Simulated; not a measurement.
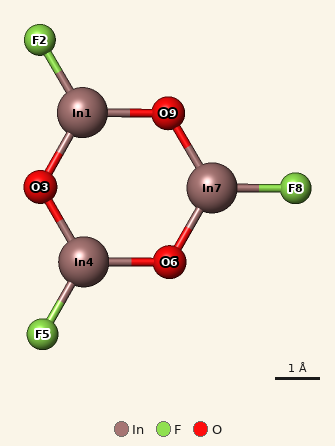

The input geometry of the first run (ball-and-stick view, seen on its broad side; atoms are numbered from 1 in the order of the input). Sticks mark near contacts. Bond lengths as drawn: F–In 1.95 Å and In–O 2.00 Å.

# In₃O₃F₃: one change and its effect

System: In₃O₃F₃ ((FInO)3 ring).
Method of the first run: RKS r2SCAN-D4/def2-TZVP.

The geometry comes from this level: r2SCAN-D4/def2-SVP. Text and figures count atoms from 1; the logs count them from 0 in places.

The input, the first run:
```yaml
crystal:
  periodic: [false, false, false]
  atoms:
    - {symbol: In, position_ang: [0.587196, -0.725001, 1.770952]}
    - {symbol: F, position_ang: [1.157633, -1.420034, 3.495701]}
    - {symbol: O, position_ang: [-1.357582, -0.468153, 1.386669]}
    - {symbol: In, position_ang: [-1.947828, 0.267330, -0.375838]}
    - {symbol: F, position_ang: [-3.839879, 0.538658, -0.735966]}
    - {symbol: O, position_ang: [-0.585117, 0.726008, -1.764471]}
    - {symbol: In, position_ang: [1.360996, 0.455535, -1.396497]}
    - {symbol: F, position_ang: [2.682314, 0.888963, -2.756429]}
    - {symbol: O, position_ang: [1.942267, -0.263296, 0.375878]}
basis:
  gaussian: {orbitals: def2-TZVP, initial_orbitals: start.molden}
hamiltonian: {xc: r2scan, dispersion: d4}
scf: {omitted_lower_state_checks: [starts]}
output: {orbitals: {seedname: orbitals}}
```

Launched with:
```bash
dft run in.yaml --threads 2 --pin off --events-out ev --progress --plain --max-ram 20480MiB --backend cuda --devices 0, --max-vram 18GiB
```

Hardware: 2 CPU threads, shared host.

Output (the first run):
```
Functional definition: r2SCAN
  parameter k0 = 0.174
  parameter k1 = 0.065
  parameter a1 = 4.9479
  exchange = r2scan_x(k0 = k0, k1 = k1, a1 = a1)
  correlation = r2scan_c
these checks for a lower state are left out or cut short: starts
2085 factors; their error is unknown
mean field evaluation 1: about -29824.1408 eV, gradient 8.1e0 eV
mean field evaluation 2: about -29824.2468 eV, gradient 1.3e-1 eV
mean field evaluation 4: about -29824.2424 eV, gradient 4.3e-4 eV
mean field -29824.24244324 eV, -1096.0206941916 hartree, gradient 1.2e-5 eV, S^2 0.000000; 0 other end points of the search recorded, 0 dependent functions left out
reference -29824.24248096 eV, -1096.0206955776 hartree; 57, 57 occupied and 279, 279 virtual orbitals, 2085 factors
Total energy: -29824.31488818 eV, -1096.0233564938 hartree
Checks for a lower state left out: starts
```

For the second run the input was changed thus:
```diff
+magnetization: {spin_polarized: true, initial_magnetization: 2}
```

How does the second run compare with the first run?

With the same method and basis, the second run lies 70.0 kcal/mol higher. The HOMO goes from −7.92 to −5.19 eV. The LUMO goes from −4.53 to −7.80 eV. Where the LUMO lies below the HOMO, the two belong to different spins, or the levels aren't filled from the bottom.

Output (the second run):
```
Functional definition: r2SCAN
  parameter k0 = 0.174
  parameter k1 = 0.065
  parameter a1 = 4.9479
  exchange = r2scan_x(k0 = k0, k1 = k1, a1 = a1)
  correlation = r2scan_c
these checks for a lower state are left out or cut short: starts
2085 factors; their error is unknown
mean field evaluation 1: about -29821.0669 eV, gradient 6.0e0 eV
mean field evaluation 2: about -29821.1991 eV, gradient 3.1e-1 eV
mean field evaluation 4: about -29821.1998 eV, gradient 2.1e-1 eV
mean field evaluation 8: about -29821.2086 eV, gradient 1.6e-2 eV
mean field evaluation 16: about -29821.2087 eV, gradient 2.9e-5 eV
mean field -29821.20867106 eV, -1095.9092051202 hartree, gradient 2.0e-6 eV, S^2 2.011836; 0 other end points of the search recorded, 0 dependent functions left out
reference -29821.20871450 eV, -1095.9092067164 hartree; 58, 56 occupied and 278, 280 virtual orbitals, 2085 factors
Total energy: -29821.28112172 eV, -1095.9118676327 hartree
Checks for a lower state left out: starts
```

The two runs side by side:

| quantity | the first run | the second run |
| --- | --- | --- |
| outcome | converged | converged |
| total energy (hartree) | −1096.023356 | −1095.911868 |
| HOMO (eV) | −7.92 | −5.19 |
| LUMO (eV) | −4.53 | −7.80 |
| basis functions | 336 | 336 |
| ⟨S²⟩ | – | 2.012 |
| wall time (shared host) | 2.6 s | 8 s |

Hardware used for the timed runs behind this: one NVIDIA H100 GPU, with 2 threads of AMD EPYC 7R13. The machines and some GPUs were shared with other jobs. The program was a development build.
